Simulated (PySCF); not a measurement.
# Geometry relaxation, with input and output: Al₃P₃H₁₂ (part 1 of 2)

System: Al₃P₃H₁₂, SMILES [AlH2-]1[PH2+][AlH2-][PH2+][AlH2-][PH2+]1.
Method: PBE0-D3(BJ)/def2-SVP geometry optimisation, gas phase (PySCF 2.14.0).

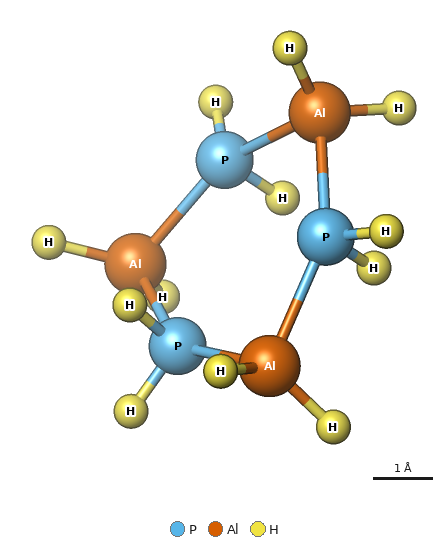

Fig. 1: The input geometry (ball-and-stick view, seen at a tilt). Sticks mark near contacts. Bond lengths as drawn: Al–H 1.53 to 1.56 Å, Al–P 2.39 to 2.45 Å and H–P 1.37 to 1.43 Å.

**Input file**
```
{"job": {"xc": "PBE0", "basis": "def2-SVP", "d3": "d3bj", "grid": 2, "kind": "geom", "shake": 0.01}, "charge": 0, "multiplicity": 1}
P     -0.317668    -0.297158     1.979886
Al     1.995362     0.324376     1.765426
P      1.866801     0.392413    -0.661663
Al     0.551830     0.035957    -2.625694
P     -1.502352    -0.351266    -1.342832
Al    -2.465397    -0.649649     0.868676
H      0.020088    -1.605763     1.702047
H     -0.538598    -0.514377     3.318700
H      2.839704    -0.874403     2.277769
H      2.240645     1.779480     2.268490
H      3.119185     0.810701    -1.100647
H      1.395694     1.705504    -0.555863
H      0.922304    -1.220521    -3.409287
H      0.333350     1.430965    -3.292435
H     -2.545264    -0.425998    -2.246190
H     -1.637826     1.056688    -1.155373
H     -2.852113    -2.125732     1.107522
H     -3.444519     0.534425     1.127383
```

The first line tells a small driver script what to run in PySCF; the rest is the geometry in Å.

Machine: 1 CPU thread, shared host.

Run as:
```bash
OMP_NUM_THREADS=1 python <driver script> task.json out
```

**The program's output**
```
step   0  E = -1757.33012923  max force = 0.022608
step   1  E = -1757.34310302  max force = 0.012556
step   2  E = -1757.34606055  max force = 0.009998
step   3  E = -1757.35446108  max force = 0.005021
step   4  E = -1757.35691820  max force = 0.006582
step   5  E = -1757.35926967  max force = 0.005758
step   6  E = -1757.36106791  max force = 0.003286
step   7  E = -1757.36188248  max force = 0.002244
step   8  E = -1757.36216398  max force = 0.001138
step   9  E = -1757.36234060  max force = 0.001282
step  10  E = -1757.36251272  max force = 0.001986
step  11  E = -1757.36262788  max force = 0.001403
step  12  E = -1757.36268853  max force = 0.000707
step  13  E = -1757.36273403  max force = 0.000943
step  14  E = -1757.36278288  max force = 0.001318
step  15  E = -1757.36282647  max force = 0.001191
step  16  E = -1757.36284328  max force = 0.000499
step  17  E = -1757.36285036  max force = 0.000372
optimisation converged
```

**Trajectory as extended XYZ (Å, eV, eV/Å), 18 frames, from step=0 to step=17**
```
18
Properties=species:S:1:pos:R:3:forces:R:3 step=0 energy=-47819.38851
P    -0.3177   -0.2972    1.9799   -0.2329   0.5715  -0.7984
Al    1.9954    0.3244    1.7654   -0.1200   0.0438  -0.1249
P     1.8668    0.3924   -0.6617   -0.1123  -0.0566   0.3541
Al    0.5518    0.0360   -2.6257   -0.4437  -0.1527   0.3177
P    -1.5024   -0.3513   -1.3428    0.5317   0.6161   0.5555
Al   -2.4654   -0.6496    0.8687    0.3597   0.2369  -0.1403
H     0.0201   -1.6058    1.7021    0.2675  -1.1265  -0.1466
H    -0.5386   -0.5144    3.3187   -0.2102  -0.0689   1.1625
H     2.8397   -0.8744    2.2778    0.2540  -0.4538   0.1472
H     2.2407    1.7795    2.2685    0.0823   0.4558   0.0423
H     3.1192    0.8107   -1.1006    0.7310   0.0436  -0.2582
H     1.3957    1.7055   -0.5559   -0.2686   0.6515   0.0212
H     0.9223   -1.2205   -3.4093    0.3100  -0.7899  -0.4511
H     0.3333    1.4310   -3.2924   -0.0042   0.3938  -0.1604
H    -2.5453   -0.4260   -2.2462   -0.7031  -0.1787  -0.6598
H    -1.6378    1.0567   -1.1554   -0.0509   0.0863  -0.0508
H    -2.8521   -2.1257    1.1075   -0.1223  -0.6473   0.1606
H    -3.4445    0.5344    1.1274   -0.2680   0.3751   0.0294
18
Properties=species:S:1:pos:R:3:forces:R:3 step=1 energy=-47819.74155
P    -0.3242   -0.4147    2.0509    0.0960  -0.5667  -0.1291
Al    1.9871    0.3147    1.7626    0.1297   0.0232   0.1039
P     1.9331    0.5017   -0.6776   -0.1600   0.6457   0.0519
Al    0.5306    0.0367   -2.6148   -0.0131  -0.3918  -0.1402
P    -1.5623   -0.2757   -1.3710   -0.0712   0.5687   0.0265
Al   -2.4586   -0.6573    0.8729   -0.0871  -0.0443   0.0527
H     0.0215   -1.7780    1.7830   -0.0269   0.0880   0.0717
H    -0.5539   -0.6192    3.4425   -0.0114   0.1443  -0.0768
H     2.8546   -0.9313    2.2545   -0.0222   0.0638  -0.0435
H     2.2237    1.8122    2.2628   -0.0289  -0.0794  -0.0095
H     3.2252    0.8840   -1.1419   -0.0310  -0.1942   0.0329
H     1.4587    1.8517   -0.6023    0.0465  -0.0947  -0.0038
H     0.9522   -1.2936   -3.3846    0.0105   0.0494   0.0561
H     0.3347    1.4568   -3.3161    0.0387  -0.0666  -0.0168
H    -2.6276   -0.4009   -2.3112    0.1171  -0.1396   0.0639
H    -1.7177    1.1375   -1.2284   -0.0437  -0.0172  -0.0139
H    -2.8487   -2.1867    1.1088   -0.0053   0.0738  -0.0273
H    -3.4475    0.5679    1.1360    0.0624  -0.0625   0.0011
18
Properties=species:S:1:pos:R:3:forces:R:3 step=2 energy=-47819.82202
P    -0.3136   -0.4545    2.0367    0.1101  -0.4115  -0.1250
Al    1.9870    0.3226    1.7661    0.0213  -0.0138   0.0094
P     1.9139    0.5399   -0.6705   -0.1620   0.4752   0.0608
Al    0.5272    0.0185   -2.6111    0.0136  -0.3360  -0.0278
P    -1.5693   -0.2358   -1.3637   -0.0087   0.5141   0.0487
Al   -2.4606   -0.6507    0.8755    0.0039  -0.0428   0.0308
H     0.0314   -1.8144    1.7749   -0.0071   0.0187   0.0531
H    -0.5357   -0.6397    3.4280   -0.0437   0.1019   0.0053
H     2.8750   -0.9133    2.2288    0.0163   0.0079  -0.0210
H     2.1987    1.8089    2.2917   -0.0259  -0.0069   0.0152
H     3.2180    0.8767   -1.1237    0.0251  -0.1292  -0.0171
H     1.4579    1.8919   -0.6125    0.0395  -0.0167  -0.0059
H     0.9550   -1.3296   -3.3362    0.0113  -0.0066   0.0421
H     0.3532    1.4146   -3.3558    0.0208  -0.0169  -0.0390
H    -2.6188   -0.4032   -2.3073    0.0253  -0.1222   0.0022
H    -1.7411    1.1770   -1.2450   -0.0398  -0.0267  -0.0228
H    -2.8638   -2.1759    1.0807   -0.0199   0.0071  -0.0243
H    -3.4332    0.5727    1.1694    0.0199   0.0044   0.0151
18
Properties=species:S:1:pos:R:3:forces:R:3 step=3 energy=-47820.05061
P    -0.2583   -0.6411    1.9622    0.0824   0.0886   0.0892
Al    1.9700    0.3593    1.7671   -0.2582  -0.0868  -0.2215
P     1.8251    0.7286   -0.6457    0.0274  -0.0868   0.0450
Al    0.5142   -0.0822   -2.5573    0.0824   0.0591   0.2439
P    -1.5952   -0.0379   -1.3269    0.0234   0.1268  -0.0241
Al   -2.4524   -0.6136    0.8887    0.2160  -0.0287  -0.0557
H     0.0893   -1.9897    1.7074    0.0292  -0.1413   0.0062
H    -0.4718   -0.7698    3.3554   -0.0821  -0.0507   0.1337
H     2.9644   -0.8276    2.0938    0.0992  -0.0779  -0.0098
H     2.0632    1.7927    2.4276   -0.0518   0.1072   0.0776
H     3.1704    0.8734   -1.0598    0.0997   0.0647  -0.1279
H     1.4561    2.0951   -0.6811    0.0354   0.1470  -0.0240
H     0.9507   -1.5182   -3.0534   -0.0108  -0.1368   0.0763
H     0.4392    1.1798   -3.5158   -0.0177   0.0450  -0.1017
H    -2.5734   -0.3885   -2.2844   -0.1752  -0.0364  -0.0850
H    -1.8313    1.3651   -1.3303   -0.0168  -0.0109  -0.0432
H    -2.9253   -2.1228    0.9398   -0.0551  -0.1104  -0.0508
H    -3.3540    0.6035    1.3386   -0.0274   0.1282   0.0719
18
Properties=species:S:1:pos:R:3:forces:R:3 step=4 energy=-47820.11748
P    -0.2171   -0.7659    1.8998    0.0164   0.2167   0.2403
Al    1.9424    0.3847    1.7556   -0.2882  -0.0735  -0.2421
P     1.7738    0.8627   -0.6356    0.1743  -0.2961   0.0117
Al    0.5127   -0.1630   -2.4805    0.0675   0.3385   0.2214
P    -1.6099    0.1036   -1.3079   -0.0688  -0.1550  -0.0895
Al   -2.4309   -0.5831    0.8916    0.2417   0.0109  -0.1065
H     0.1359   -2.1082    1.6276    0.0277  -0.1296  -0.0244
H    -0.4395   -0.9022    3.2918   -0.0488  -0.0929   0.1235
H     3.0133   -0.7576    1.9914    0.1119  -0.0608  -0.0296
H     1.9514    1.7712    2.5167   -0.0752   0.0867   0.0895
H     3.1295    0.9135   -1.0396    0.0954   0.1123  -0.1313
H     1.4578    2.2365   -0.7469    0.0105   0.1324  -0.0159
H     0.9346   -1.6565   -2.7799   -0.0319  -0.1381   0.1374
H     0.5044    0.9655   -3.5978   -0.0159   0.0163  -0.1082
H    -2.5699   -0.3427   -2.2453   -0.1716   0.0130  -0.0906
H    -1.8678    1.4968   -1.4034    0.0143  -0.0031  -0.0132
H    -2.9613   -2.0737    0.8281   -0.0577  -0.0960  -0.0741
H    -3.2783    0.6242    1.4604   -0.0016   0.1183   0.1016
18
Properties=species:S:1:pos:R:3:forces:R:3 step=5 energy=-47820.18146
P    -0.2029   -0.8165    1.8935   -0.0472   0.0546   0.2179
Al    1.9186    0.3939    1.7471   -0.1268  -0.0488  -0.1205
P     1.7892    0.9139   -0.6387    0.1376  -0.1654  -0.0731
Al    0.5249   -0.1824   -2.4345   -0.0132   0.2961   0.0739
P    -1.6239    0.1460   -1.3209   -0.1601  -0.1715  -0.0612
Al   -2.4081   -0.5698    0.8850    0.1726   0.0537  -0.1031
H     0.1558   -2.1580    1.6051    0.0138  -0.0306  -0.0507
H    -0.4600   -0.9950    3.2785    0.0289  -0.0067   0.0452
H     3.0297   -0.7231    1.9514    0.0675  -0.0050  -0.0290
H     1.8760    1.7608    2.5525   -0.0691   0.0245   0.0404
H     3.1330    0.9631   -1.0924    0.0300   0.0228  -0.0155
H     1.4887    2.2921   -0.7779   -0.0398   0.0420   0.0212
H     0.9327   -1.7039   -2.6093   -0.0327  -0.0723   0.1318
H     0.5358    0.8636   -3.6352    0.0093  -0.0256  -0.0561
H    -2.6366   -0.3085   -2.2049    0.0075   0.0016  -0.0868
H    -1.8761    1.5368   -1.4527    0.0283   0.0115   0.0490
H    -2.9800   -2.0469    0.7596   -0.0325  -0.0289  -0.0551
H    -3.2157    0.6396    1.5199    0.0260   0.0481   0.0718
18
Properties=species:S:1:pos:R:3:forces:R:3 step=6 energy=-47820.23039
P    -0.1825   -0.8824    1.8799   -0.0667  -0.1116   0.1522
Al    1.8819    0.4016    1.7307    0.0430  -0.0098   0.0031
P     1.7914    0.9695   -0.6437    0.1125  -0.0138  -0.1143
Al    0.5252   -0.1962   -2.3780   -0.0341   0.1685  -0.0461
P    -1.6438    0.2007   -1.3373   -0.1690  -0.1507  -0.0686
Al   -2.3735   -0.5480    0.8731    0.0211   0.0525  -0.0442
H     0.1826   -2.2193    1.5604   -0.0068   0.0666  -0.0448
H    -0.4424   -1.0942    3.2634    0.0502   0.0481  -0.0491
H     3.0607   -0.6625    1.8863   -0.0034   0.0528  -0.0094
H     1.7533    1.7338    2.5957   -0.0364  -0.0335  -0.0251
H     3.1345    1.0027   -1.1107   -0.0397  -0.0172   0.0484
H     1.5023    2.3511   -0.8114   -0.0408  -0.0472   0.0566
H     0.8897   -1.7451   -2.3605   -0.0283   0.0082   0.0802
H     0.5790    0.7209   -3.6839    0.0211  -0.0648   0.0115
H    -2.6638   -0.2752   -2.2091    0.1139   0.0239  -0.0187
H    -1.8914    1.5889   -1.4971    0.0130   0.0150   0.0721
H    -3.0036   -1.9991    0.6661   -0.0004   0.0448  -0.0097
H    -3.1187    0.6586    1.6022    0.0509  -0.0317   0.0057
18
Properties=species:S:1:pos:R:3:forces:R:3 step=7 energy=-47820.25256
P    -0.1687   -0.9322    1.8622   -0.0290  -0.1154   0.0407
Al    1.8556    0.4042    1.7158    0.0930   0.0066   0.0450
P     1.7900    1.0028   -0.6480    0.0628   0.0355  -0.0912
Al    0.5204   -0.2006   -2.3398   -0.0327   0.0539  -0.0402
P    -1.6599    0.2349   -1.3492   -0.0649  -0.0771  -0.0636
Al   -2.3501   -0.5321    0.8621   -0.0566   0.0155   0.0049
H     0.1993   -2.2611    1.5151   -0.0100   0.0643  -0.0212
H    -0.4114   -1.1513    3.2468    0.0233   0.0341  -0.0571
H     3.0882   -0.6031    1.8411   -0.0277   0.0456   0.0196
H     1.6539    1.7051    2.6154   -0.0089  -0.0262  -0.0421
H     3.1370    1.0229   -1.1024   -0.0456  -0.0109   0.0400
H     1.5024    2.3838   -0.8231   -0.0215  -0.0460   0.0576
H     0.8371   -1.7536   -2.1688   -0.0092   0.0241   0.0191
H     0.6158    0.6069   -3.7127    0.0164  -0.0578   0.0202
H    -2.6558   -0.2565   -2.2385    0.0817   0.0317   0.0149
H    -1.9073    1.6227   -1.5118   -0.0108   0.0097   0.0562
H    -3.0265   -1.9551    0.6052    0.0054   0.0455   0.0248
H    -3.0389    0.6679    1.6566    0.0342  -0.0330  -0.0276
18
Properties=species:S:1:pos:R:3:forces:R:3 step=8 energy=-47820.26022
P    -0.1606   -0.9613    1.8416    0.0072  -0.0259  -0.0297
Al    1.8463    0.4051    1.7089    0.0585  -0.0011   0.0287
P     1.7881    1.0181   -0.6494    0.0171   0.0104  -0.0517
Al    0.5169   -0.2049   -2.3210   -0.0236   0.0159   0.0019
P    -1.6678    0.2503   -1.3540    0.0199  -0.0220  -0.0387
Al   -2.3428   -0.5254    0.8560   -0.0499  -0.0137   0.0207
H     0.2080   -2.2833    1.4782   -0.0027   0.0220  -0.0064
H    -0.3878   -1.1770    3.2269   -0.0046  -0.0063  -0.0203
H     3.1048   -0.5663    1.8316   -0.0149   0.0173   0.0313
H     1.6028    1.6909    2.6165   -0.0042  -0.0011  -0.0267
H     3.1368    1.0362   -1.0924   -0.0154   0.0064   0.0100
H     1.4946    2.3972   -0.8168   -0.0081  -0.0129   0.0401
H     0.8079   -1.7532   -2.0751    0.0023   0.0097  -0.0037
H     0.6371    0.5406   -3.7232    0.0100  -0.0360  -0.0025
H    -2.6434   -0.2427   -2.2601    0.0165   0.0206   0.0054
H    -1.9166    1.6391   -1.5058   -0.0168   0.0024   0.0340
H    -3.0463   -1.9307    0.5876   -0.0046   0.0172   0.0298
H    -2.9971    0.6732    1.6765    0.0134  -0.0029  -0.0225
18
Properties=species:S:1:pos:R:3:forces:R:3 step=9 energy=-47820.26503
P    -0.1544   -0.9802    1.8220    0.0238   0.0490  -0.0659
Al    1.8440    0.4055    1.7063    0.0141  -0.0140   0.0090
P     1.7901    1.0233   -0.6506   -0.0248  -0.0126  -0.0168
Al    0.5160   -0.2085   -2.3122   -0.0129  -0.0075   0.0306
P    -1.6709    0.2545   -1.3573    0.0613   0.0228  -0.0043
Al   -2.3413   -0.5225    0.8526   -0.0182  -0.0330   0.0211
H     0.2151   -2.2963    1.4454    0.0038  -0.0153  -0.0023
H    -0.3757   -1.1992    3.2060   -0.0148  -0.0333   0.0140
H     3.1166   -0.5410    1.8462    0.0026  -0.0064   0.0312
H     1.5684    1.6873    2.6073   -0.0055   0.0199  -0.0092
H     3.1374    1.0530   -1.0919    0.0128   0.0152  -0.0086
H     1.4829    2.4000   -0.7999    0.0004   0.0153   0.0183
H     0.7943   -1.7522   -2.0273    0.0080  -0.0055  -0.0108
H     0.6510    0.4975   -3.7307    0.0053  -0.0137  -0.0211
H    -2.6379   -0.2272   -2.2752   -0.0266   0.0053  -0.0110
H    -1.9195    1.6455   -1.4882   -0.0133  -0.0019   0.0112
H    -3.0671   -1.9153    0.5917   -0.0144  -0.0084   0.0250
H    -2.9681    0.6817    1.6817   -0.0018   0.0240  -0.0103
```

Time and hardware: the PBE0-D3(BJ)/def2-SVP geometry optimisation behind this (18 atoms in its input) took 6.9 min on one thread of Intel Xeon Platinum 8259CL, with a peak memory of 0.86 GiB. The machine was shared, so the time is rough.
